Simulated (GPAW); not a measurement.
# Electron transmission: Nb chain with a Ti atom on top of one atom

The transmission of a Nb chain with a Ti atom on top of one atom, at zero bias (PBE in GPAW, DZP basis). The grey steps count the channels that the perfect lead has open at each energy, the most that could pass. The atoms stand where they were built, without relaxation. Both spins are treated alike.

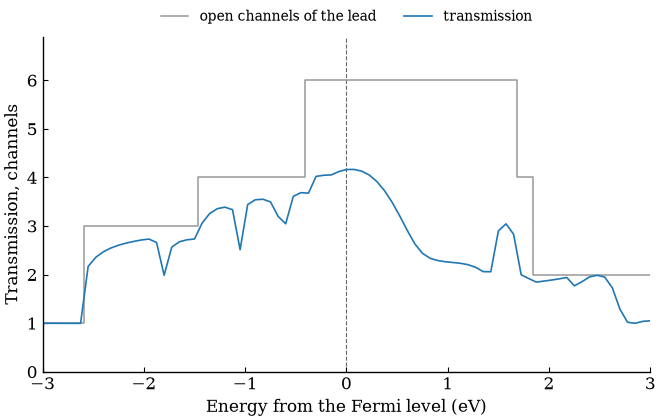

At the Fermi level the lead offers six channels for each spin, of which 4.16 get through. That makes a conductance of 4.16 G₀ (G₀ = 2e²/h). Within this window the smallest share passes near 1.4 eV: 2.1 of six channels. The leads are straight, evenly spaced chains, which a free chain of such atoms needn't be.

Unless a measurement is named, the values are calculated.

Run time: 5.2 min on 1 thread of Intel Xeon Platinum 8488C (Sapphire Rapids), shared host (GPAW, transmission, PBE, LCAO, TiNb15, 16 atoms, k-mesh 1×1×2, basis dzp, transverse mesh 1×1).
